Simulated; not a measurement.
Run report: Hf2Ge3Ru, geometry relaxation

The run: geometry relaxation of Hf2Ge3Ru (P6/mmm, 6 atoms in the cell). Method and program: DFT PBE, scalar-relativistic, plane waves, PAW, no spin polarisation.

The structure was made by a generator, so it may or may not be a known phase. Figures and captions count atoms from 1; the log counts them from 0 in places.

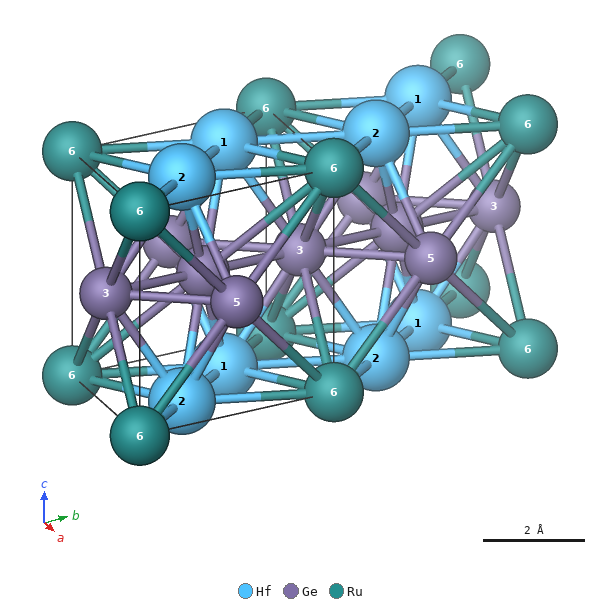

**Figure 1.** The starting structure (ball-and-stick view of the cell of the calculation, repeated 1 × 2 × 1, seen slightly off an axis; atoms are numbered from 1 in the order of the input).

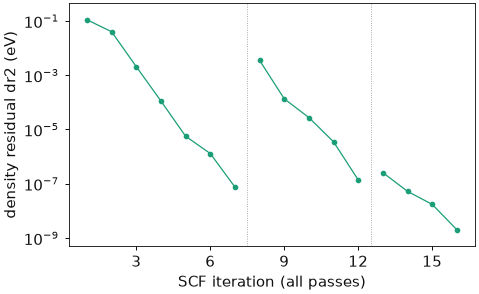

**Figure 2.** Convergence of the self-consistent field: density residual dr2 against the SCF iteration. The dotted lines part the SCF passes of the relaxation: geometry steps, rejected trials and re-solves on a re-selected basis. The passes take 7, 5 and 4 iterations.

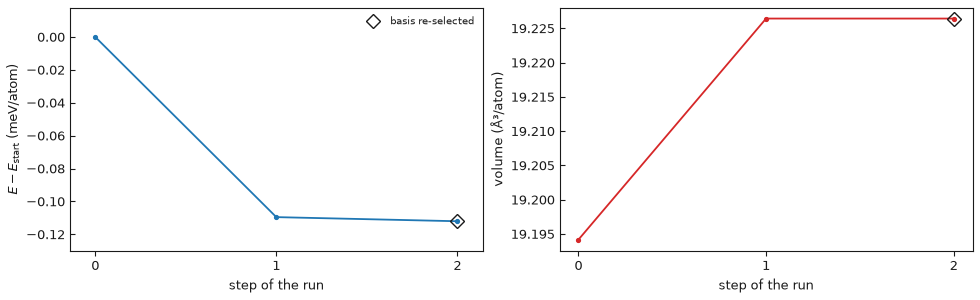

**Figure 3.** Progress of the relaxation, step by step (the first geometry is step 0 here and step 1 in the log). No atom moves by more than 0.005 Å relative to the cell. Cell: a = b 5.393 → 5.384 Å (−0.2 %), c 4.573 → 4.595 Å (+0.5 %). Volume +0.2 %. Among the contacts that change: Hf1–Ge3 2.766 → 2.774 Å, Hf1–Hf2 3.113 → 3.109 Å, Hf1–Ru6 3.113 → 3.109 Å, Ge3–Ge4 2.696 → 2.692 Å. The space group stays P6/mmm (No. 191). Over 1 geometry step the energy falls by 0.1 meV per atom. All forces vanish by symmetry, so only the cell relaxes. The pressure goes from 0.12 to −0.15 GPa. A last SCF at the same geometry on a re-selected plane-wave basis shifts the energy by next to nothing (0.0 meV per atom). (Atoms are counted from 1 in the order of the input.)

The input and output of the run follow.

**Input**
```yaml
crystal:
  lattice:
    - [5.3925403389, 0.0, 0.0]
    - [-2.6962701695, 4.6700769244, 0.0]
    - [0.0, 0.0, 4.5730215907]
  atoms:
    - { symbol: Hf, position: [0.3333333333, 0.6666666667, 0.0] }
    - { symbol: Hf, position: [0.6666666667, 0.3333333333, 0.0] }
    - { symbol: Ge, position: [0.5, 0.0, 0.5] }
    - { symbol: Ge, position: [0.5, 0.5, 0.5] }
    - { symbol: Ge, position: [0.0, 0.5, 0.5] }
    - { symbol: Ru, position: [0.0, 0.0, 0.0] }
basis:
  ecutwfc: 420
kpoints:
  mp_grid: { grid: [6, 6, 4] }
hamiltonian:
  xc: pbe
scf:
  occupations: { method: gaussian, width: 0.1 }
  lower_state_search: "off"
output:
  forces: true
  stress: true
  eigenvalues: true
relax:
  adjacent_minimum: "off"
  f_tol: 0.04
  max_steps: 70
  cell: { stress_tol: 0.4 }
```

Run as:
```bash
dft run input.yaml --threads 1 --pin off --max-ram 2560MiB --backend cpu --events-out ev --progress --plain --runs-dir out
```

**Log**
```
Engine: dft, aarch64-unknown-linux-gnu
Pseudopotentials: kind: paw
Pseudopotential: Hf, paw, valence charge 26, recommended cutoff 420 eV (normal), Hf.paw
Pseudopotential: Ge, paw, valence charge 14, recommended cutoff 420 eV (normal), Ge.paw
Pseudopotential: Ru, paw, valence charge 16, recommended cutoff 420 eV (normal), Ru.paw
Functional definition: PBE
  parameter kappa = 0.804
  parameter beta = 0.06672455060314922
  exchange = pbe_x(kappa = kappa, mu = beta*pi^2/3)
  correlation = pbe_c(beta = beta)
Crystal: 6 atoms, lattice volume = 115.165 Å³
Basis set: ecut = 420 eV, 2217 PW (Γ), exchange–correlation on 80×80×64 points (8 copies of the dense FFT grid, shifted against one another)
Bands: 66, of which v1, the nominal top of the filled ones, is band 55 counted from 1 (54 counted from 0)
Symmetry: 24 space group operations
Space group: P6/mmm (ITA 191), of the structure as read, at distance tolerance 4.9e-5 Å
k-points: 21 of 144
Non-local potential: Hf, projectors of the file, l = 0: 3, l = 1: 2, l = 2: 2, l = 3: 3
Non-local potential: Ge, projectors of the file, l = 0: 2, l = 1: 2, l = 2: 3, l = 3: 1
Non-local potential: Ru, projectors of the file, l = 0: 3, l = 1: 2, l = 2: 2, l = 3: 1
PAW form: soft (Blöchl's): semilocal exchange-correlation on the pseudo side does not see the compensation charge
PAW one-centre angular grid: Hf, 590 points (default); XC on 64 Gauss nodes
PAW one-centre angular grid: Ge, 590 points (default); XC on 64 Gauss nodes
PAW one-centre angular grid: Ru, 590 points (default); XC on 64 Gauss nodes
Initial density: superposition of atomic densities (neutral atoms: chi_scale 0, normalization atom), corrected by the library's trained network
Initial wavefunctions: pseudopotential atomic-orbital guess
Functional: x = pbe(κ = 0.804, μ = 0.2195149727645171), c = pbe(β = 0.06672455060314922)
SCF iter   1: F=—  HF=-50205.643612 eV  |F-HF|=—  |Δ(HF+E_count)|=         —  Δρ=9.01e-3  dr2=1.10e-1  ethr=1.77e-3  ⟨swp⟩=5.4  Hψ=4166  notcnv=0  defer=12
preconditioner: auto → LDOS  [metal: Δε(μ)=0.042 eV  Ē_g=18.437 eV  σ=0.100 eV  W_gap=0.23  n_scr=44 (ndim 8)  ℏωp=34.3 eV  f_vac=0.014  D(μ)=4.03/eV (n_scr^D=26)  β→1.0]
SCF iter   2: F=—  HF=-50205.631927 eV  |F-HF|=—  |Δ(HF+E_count)|=   1.17e-2  Δρ=3.48e-3  dr2=3.98e-2  ethr=9.98e-5  ⟨swp⟩=2.0  Hψ=2791  notcnv=0  defer=61
SCF iter   3: F=—  HF=-50205.623140 eV  |F-HF|=—  |Δ(HF+E_count)|=   8.79e-3  Δρ=9.17e-4  dr2=2.05e-3  ethr=3.62e-5  ⟨swp⟩=2.0  Hψ=1659  notcnv=0  defer=61
SCF iter   4: F=—  HF=-50205.622848 eV  |F-HF|=—  |Δ(HF+E_count)|=   2.92e-4  Δρ=3.47e-4  dr2=1.11e-4  ethr=1.87e-6  ⟨swp⟩=2.0  Hψ=2240  notcnv=0  defer=61
SCF iter   5: F=—  HF=-50205.622812 eV  |F-HF|=—  |Δ(HF+E_count)|=   3.53e-5  Δρ=7.77e-5  dr2=5.58e-6  ethr=1.01e-7  ⟨swp⟩=2.0  Hψ=2437  notcnv=0  defer=61
SCF iter   6: F=—  HF=-50205.622919 eV  |F-HF|=—  |Δ(HF+E_count)|=   1.07e-4  Δρ=3.43e-5  dr2=1.29e-6  ethr=5.07e-9  ⟨swp⟩=2.0  Hψ=2489  notcnv=0  defer=47
SCF iter   7: F=-50205.622920 eV  HF=-50205.622920 eV  |F-HF|=1.34e-7  |Δ(HF+E_count)|=   6.99e-7  Δρ=1.17e-5  dr2=7.48e-8  ethr=9.09e-11  ⟨swp⟩=7.7  Hψ=6875  notcnv=0
SCF 1 converged in 7 iterations: F = -50205.622920 eV  dr2 = 7.48e-8
  greatest PAW one-centre occupation: 0.999 electrons in one spin orbital (limit 2), on the Ru atom at site 5 (counted from 0), in its partial waves of l = 0
relax step   1: F+E_penalty+E_count = -50205.62292029 eV  Δ(F+E_penalty+E_count) = +0.000e0 eV  max|allowed force component| = 6.168e-17 eV/Å  Δτ_max = 0.0000 Å  P = +0.119 GPa  Ω = 115.165 Å³  (7 SCF iters, dr2 threshold 1.00e-7 eV, accepted)
Crystal: 6 atoms, lattice volume = 115.359 Å³
Initial density: handed on by an earlier stage of this run
Initial wavefunctions: those handed on with the density
iter 1 solved again at ethr=3.07e-6 eV; its pass at ethr=3.10e-3 eV (dr2=3.38e-3 eV) is discarded
SCF iter   1: F=—  HF=-50205.623833 eV  |F-HF|=—  |Δ(HF+E_count)|=         —  Δρ=1.10e-3  dr2=3.50e-3  ethr=3.07e-6  ⟨swp⟩=2.2  Hψ=5501  notcnv=0
preconditioner: auto → LDOS  [metal: Δε(μ)=0.019 eV  Ē_g=18.444 eV  σ=0.100 eV  W_gap=0.10  n_scr=44 (ndim 8)  ℏωp=34.2 eV  f_vac=0.014  D(μ)=4.03/eV (n_scr^D=26)  β→1.0]
SCF iter   2: F=—  HF=-50205.623493 eV  |F-HF|=—  |Δ(HF+E_count)|=   3.40e-4  Δρ=3.44e-4  dr2=1.34e-4  ethr=3.07e-6  ⟨swp⟩=2.0  Hψ=1511  notcnv=0
SCF iter   3: F=—  HF=-50205.623586 eV  |F-HF|=—  |Δ(HF+E_count)|=   9.35e-5  Δρ=1.23e-4  dr2=2.73e-5  ethr=1.22e-7  ⟨swp⟩=2.0  Hψ=2552  notcnv=0
SCF iter   4: F=—  HF=-50205.623577 eV  |F-HF|=—  |Δ(HF+E_count)|=   9.10e-6  Δρ=3.78e-5  dr2=3.48e-6  ethr=2.48e-8  ⟨swp⟩=2.0  Hψ=2274  notcnv=0
SCF iter   5: F=-50205.623577 eV  HF=-50205.623577 eV  |F-HF|=1.20e-7  |Δ(HF+E_count)|=   5.86e-7  Δρ=9.09e-6  dr2=1.37e-7  ethr=5.45e-10  ⟨swp⟩=5.1  Hψ=5517  notcnv=0
SCF 2 converged in 5 iterations: F = -50205.623577 eV  dr2 = 1.37e-7
relax step   2: F+E_penalty+E_count = -50205.62357659 eV  Δ(F+E_penalty+E_count) = -6.563e-4 eV  max|allowed force component| = 1.422e-16 eV/Å  Δτ_max = 0.0000 Å  P = -0.150 GPa  Ω = 115.359 Å³  energy of the carried Pulay correction = -3.587e-5 eV  (5 SCF iters, dr2 threshold 6.00e-7 eV, accepted)
Basis set: ecut = 420 eV, 2217 PW (Γ), exchange–correlation on 72×72×64 points (8 copies of the dense FFT grid, shifted against one another)
Initial wavefunctions: pseudopotential atomic-orbital guess (no wavefunctions were taken with the density)
iter 1 solved again at ethr=1.08e-7 eV; its pass at ethr=3.10e-3 eV (dr2=1.19e-4 eV) is discarded
SCF iter   1: F=—  HF=-50205.623591 eV  |F-HF|=—  |Δ(HF+E_count)|=         —  Δρ=7.19e-5  dr2=2.54e-7  ethr=1.08e-7  ⟨swp⟩=3.1  Hψ=8048  notcnv=0
preconditioner: auto → LDOS  [metal: Δε(μ)=0.023 eV  Ē_g=18.444 eV  σ=0.100 eV  W_gap=0.13  n_scr=44 (ndim 8)  ℏωp=34.2 eV  f_vac=0.014  D(μ)=4.10/eV (n_scr^D=26)  β→1.0]
SCF iter   2: F=—  HF=-50205.623592 eV  |F-HF|=—  |Δ(HF+E_count)|=   1.28e-6  Δρ=7.27e-6  dr2=5.19e-8  ethr=2.31e-10  ⟨swp⟩=2.3  Hψ=2554  notcnv=0
SCF iter   3: F=—  HF=-50205.623592 eV  |F-HF|=—  |Δ(HF+E_count)|=   1.34e-7  Δρ=5.35e-6  dr2=1.72e-8  ethr=4.71e-11  ⟨swp⟩=2.0  Hψ=2525  notcnv=0
SCF iter   4: F=-50205.623592 eV  HF=-50205.623592 eV  |F-HF|=4.84e-9  |Δ(HF+E_count)|=   7.56e-8  Δρ=1.76e-6  dr2=2.00e-9  ethr=3.49e-12  ⟨swp⟩=3.2  Hψ=5552  notcnv=0
SCF 3 converged in 4 iterations: F = -50205.623592 eV  dr2 = 2.00e-9
relax step   3: F+E_penalty+E_count = -50205.62359188 eV  Δ(F+E_penalty+E_count) = -1.530e-5 eV  max|allowed force component| = 1.422e-16 eV/Å  Δτ_max = 0.0000 Å  P = -0.149 GPa  Ω = 115.359 Å³  stress off target by 3.07e-1 GPa  SCF on the basis re-selected at this cell (its energy is not comparable with the rows above)  (4 SCF iters)
basis re-selected at this cell: Δ(F+E_penalty+E_count) = -1.530e-5 eV, ΔP = +0.000 GPa vs the last step (what re-selecting the basis moved, of the pressure what is left beyond the Pulay correction that the steps carried, after the strain that the cell walked since its last selection, with what the two solves' SCF thresholds leave and, on support functions, any second-order correction that the steps lacked; it is no measure of the basis error at this ecutwfc). The dense FFT grid was sized anew with the basis: this SCF ran on 36×36×32 points, the steps before it on 40×40×32, so part of this shift can come from that change (see relax.cell in the input reference). This SCF's stress stands 3.07e-1 GPa from its target on what of the cell is left free (relax.cell.stress_tol is 4.00e-1 GPa) and its largest allowed force component is 1.42e-16 eV/Å (relax.f_tol is 4.00e-2 eV/Å): within both
SCF converged after 4 iterations
Free energy (F): -50205.623592 eV
Harris-Foulkes:  -50205.623592 eV  (|F-HF|=4.84e-9)
Internal energy: -50205.603098 eV  (E = F + TS)
E sigma→0 (E₀):  -50205.613345 eV
Entropy (-TS):   -0.020494 eV (-3.416 meV/atom)
Fermi energy:    15.621710 eV
--- Per-component energies (eV) ---
  E_band       = -462.215868
  E_kinetic    = 1697.882021
  E_local      = -19634.613354  (includes V_loc(G=0)·N_el)
  E_nonlocal   = -888.576989
  E_hartree    = 8818.908203
  E_xc         = -1017.087911
  E_vxc        = -965.044315  (∫ρ·V_xc dr)
  E_paw        = -23373.252065  (= ΣΔE_a)
  E_vpaw       = 1690.315569  (= ΣTr[D̂ρ^β])
  E_aug_tail   = 0.000924  (compensation charges beyond the density's cutoff)
  E_ewald      = -15808.863929
  E_smearing   = -0.020494  (= −TS)
  E_closure    = -0.000000  (closes the sum)
  Σ components = -50205.623592   (vs F -50205.623592, Δ=0.00e0)
--- Forces (eV/Å), atoms counted from 1 ---
  atom   1  Hf     0.00000000     0.00000000    -0.00000000
  atom   2  Hf    -0.00000000    -0.00000000     0.00000000
  atom   3  Ge     0.00000000     0.00000000     0.00000000
  atom   4  Ge     0.00000000    -0.00000000     0.00000000
  atom   5  Ge     0.00000000    -0.00000000     0.00000000
  atom   6  Ru     0.00000000    -0.00000000     0.00000000
  max |Σ_I F_I| component: 3.70e-17 eV/Å
--- Stress (GPa, compression-positive) ---
       -0.070797      -0.000000       0.000000
       -0.000000      -0.070797       0.000000
        0.000000       0.000000      -0.306813
  P = ⅓ Tr σ = -0.1495 GPa (-1.495 kbar)
--- Band table (eV; the first three rows and the last of 21) ---
  k-point 0: bands = ["-56.0923", "-46.2950", "-46.2558", "-26.1411", "-26.1411", "-26.0342", "-15.1844", "-15.1057", "-15.0966", "-15.0966", "-14.7439", "-14.7439", "-9.1538", "-9.1256", "-9.1256", "-8.9633", "-8.9633", "-8.9617", "-8.9302", "-8.9302", "-8.9272", "-8.8770", "-8.8689", "-8.8689", "-8.8617", "-8.8114", "-8.8114", "3.2853", "3.7070", "3.7070", "3.7151", "3.7320", "3.7320", "3.7375", "3.7383", "3.7383", "3.7511", "3.7511", "3.7574", "3.7576", "3.8061", "3.8064", "8.9470", "9.2752", "9.2752", "11.9603", "12.4025", "12.4025", "12.9443", "13.3178", "13.3178", "14.5271", "14.5271", "14.7160", "14.7787", "14.7787", "17.2779", "17.2779", "17.4381", "17.4381", "18.2055", "18.2055", "19.1721", "20.6685", "21.4702", "22.0357"]
  k-point 1: bands = ["-56.0923", "-46.2949", "-46.2558", "-26.1411", "-26.1411", "-26.0345", "-15.1999", "-15.1033", "-15.0935", "-15.0935", "-14.7453", "-14.7453", "-9.1508", "-9.1257", "-9.1257", "-8.9837", "-8.9639", "-8.9639", "-8.9267", "-8.9267", "-8.9215", "-8.8770", "-8.8682", "-8.8682", "-8.8618", "-8.8154", "-8.8154", "3.6477", "3.7109", "3.7109", "3.7328", "3.7331", "3.7344", "3.7344", "3.7375", "3.7375", "3.7501", "3.7501", "3.7576", "3.7940", "3.8061", "3.8064", "8.9899", "8.9899", "9.5208", "10.2246", "12.1785", "12.1785", "13.5028", "13.5028", "13.7348", "14.8914", "14.8914", "15.1296", "15.1757", "15.1757", "16.5939", "16.5939", "17.8015", "17.8015", "18.0962", "19.1662", "19.1662", "19.2471", "21.4720", "21.8776"]
  k-point 2: bands = ["-56.0923", "-46.2948", "-46.2557", "-26.1411", "-26.1411", "-26.0348", "-15.2154", "-15.1008", "-15.0903", "-15.0903", "-14.7466", "-14.7466", "-9.1479", "-9.1258", "-9.1258", "-9.0055", "-8.9645", "-8.9645", "-8.9232", "-8.9232", "-8.9156", "-8.8770", "-8.8673", "-8.8673", "-8.8619", "-8.8193", "-8.8193", "3.7029", "3.7153", "3.7153", "3.7285", "3.7364", "3.7364", "3.7368", "3.7368", "3.7491", "3.7492", "3.7492", "3.7578", "3.8061", "3.8064", "4.2657", "8.7493", "8.7493", "8.9531", "10.2967", "11.9888", "11.9888", "13.6029", "13.6029", "14.0418", "15.4093", "15.4093", "15.5347", "15.5347", "15.9266", "15.9642", "15.9642", "16.0600", "18.0322", "19.4587", "19.4587", "19.5866", "19.5866", "20.0948", "20.0948"]
  k-point 20: bands = ["-56.0922", "-46.2753", "-46.2753", "-26.1409", "-26.1409", "-26.0348", "-15.1584", "-15.1584", "-15.1312", "-14.9196", "-14.9196", "-14.7059", "-9.1027", "-9.0558", "-9.0558", "-8.9937", "-8.9937", "-8.9673", "-8.9494", "-8.9494", "-8.9045", "-8.8865", "-8.8803", "-8.8803", "-8.8763", "-8.8763", "-8.8380", "3.7129", "3.7166", "3.7166", "3.7238", "3.7238", "3.7285", "3.7393", "3.7432", "3.7432", "3.7597", "3.7797", "3.7797", "3.7820", "3.7820", "5.6279", "5.6279", "7.7682", "10.9771", "10.9771", "12.9870", "12.9870", "13.1265", "14.1360", "14.1669", "14.1669", "14.9127", "15.4580", "15.4580", "15.4633", "16.4648", "16.4648", "16.7838", "18.2468", "18.2468", "18.9677", "18.9677", "18.9929", "20.5498", "20.8613"]
--- Relaxed structure (2 steps of the walk, 2 accepted, 1 SCFs on fresh bases) ---
  F+E_penalty+E_count = -50205.62359188 eV   max|allowed force component| = 1.422e-16 eV/Å   (the final SCF, on the basis selected at the relaxed cell)
  cell:  # Å, volume = 115.3586 Å³
    - [5.384168293838566, 2.882278792717431e-11, -1.4231010297849878e-34]
    - [-2.6920841469442442, 4.662826520700505, -1.7533327729657075e-34]
    - [-1.206828567966864e-34, -2.413657135933728e-34, 4.594962980494487]
  atoms:
    - { symbol: Hf, position: [0.3333333333333333, 0.6666666666666667, 3.9775317047809874e-35] }
    - { symbol: Hf, position: [0.6666666666666667, 0.3333333333333333, -1.6378071725568777e-35] }
    - { symbol: Ge, position: [0.5, 4.038968093550681e-28, 0.5000000000000001] }
    - { symbol: Ge, position: [0.5, 0.5000000000000001, 0.5000000000000001] }
    - { symbol: Ge, position: [2.414815086774497e-35, 0.5, 0.5000000000000001] }
    - { symbol: Ru, position: [6.172382049950484e-36, 1.4319371735042842e-36, -2.3397245322241108e-36] }
```

**Trajectory as extended XYZ (Å, eV, eV/Å), 3 frames, from step=1 to step=3**
```
6
Lattice="5.3925 0.0000 0.0000 -2.6963 4.6701 0.0000 0.0000 0.0000 4.5730" Properties=species:S:1:pos:R:3:forces:R:3 step=1 energy=-50205.62292 pressure_GPa=0.12
Hf    0.0000    3.1134    0.0000    0.0000   0.0000   0.0000
Hf    2.6963    1.5567    0.0000    0.0000   0.0000   0.0000
Ge    2.6963    0.0000    2.2865    0.0000   0.0000   0.0000
Ge    1.3481    2.3350    2.2865    0.0000   0.0000   0.0000
Ge   -1.3481    2.3350    2.2865    0.0000   0.0000   0.0000
Ru    0.0000    0.0000    0.0000    0.0000   0.0000   0.0000
6
Lattice="5.3842 0.0000 0.0000 -2.6921 4.6628 0.0000 0.0000 0.0000 4.5950" Properties=species:S:1:pos:R:3:forces:R:3 step=2 energy=-50205.62358 pressure_GPa=-0.15
Hf    0.0000    3.1086    0.0000    0.0000   0.0000   0.0000
Hf    2.6921    1.5543    0.0000    0.0000   0.0000   0.0000
Ge    2.6921    0.0000    2.2975    0.0000   0.0000   0.0000
Ge    1.3460    2.3314    2.2975    0.0000   0.0000   0.0000
Ge   -1.3460    2.3314    2.2975    0.0000   0.0000   0.0000
Ru    0.0000    0.0000    0.0000    0.0000   0.0000   0.0000
6
Lattice="5.3842 0.0000 0.0000 -2.6921 4.6628 0.0000 0.0000 0.0000 4.5950" Properties=species:S:1:pos:R:3:forces:R:3 step=3 energy=-50205.62359 pressure_GPa=-0.15
Hf    0.0000    3.1086    0.0000    0.0000   0.0000   0.0000
Hf    2.6921    1.5543    0.0000    0.0000   0.0000   0.0000
Ge    2.6921    0.0000    2.2975    0.0000   0.0000   0.0000
Ge    1.3460    2.3314    2.2975    0.0000   0.0000   0.0000
Ge   -1.3460    2.3314    2.2975    0.0000   0.0000   0.0000
Ru    0.0000    0.0000    0.0000    0.0000   0.0000   0.0000
```

**Key numbers**

```json
{"quantity": "outcome", "value": "converged"}
{"quantity": "space group (tolerance 0.01 Å)", "value": "P6/mmm (191)"}
{"quantity": "electrons treated", "value": "110"}
{"quantity": "free energy", "value": "−50205.6236 eV"}
{"quantity": "Fermi energy", "value": "15.622 eV"}
{"quantity": "gap on the k-point mesh", "value": "none (metallic)"}
{"quantity": "pressure", "value": "−0.15 GPa"}
{"quantity": "final volume", "value": "115.36 Å³"}
{"quantity": "largest force (length of the vector) at the end", "value": "under 0.001 eV/Å"}
{"quantity": "final cell", "value": "a = 5.384 Å, b = 5.384 Å, c = 4.595 Å, α = 90.00°, β = 90.00°, γ = 120.00°"}
{"quantity": "hardware", "value": "1 thread of Arm Neoverse V2, 24 GiB of memory available, shared host"}
{"quantity": "wall time", "value": "24 s"}
{"quantity": "peak memory", "value": "0.49 GiB"}
```

**Notes**

Spin–orbit coupling is left out, which matters for Hf.
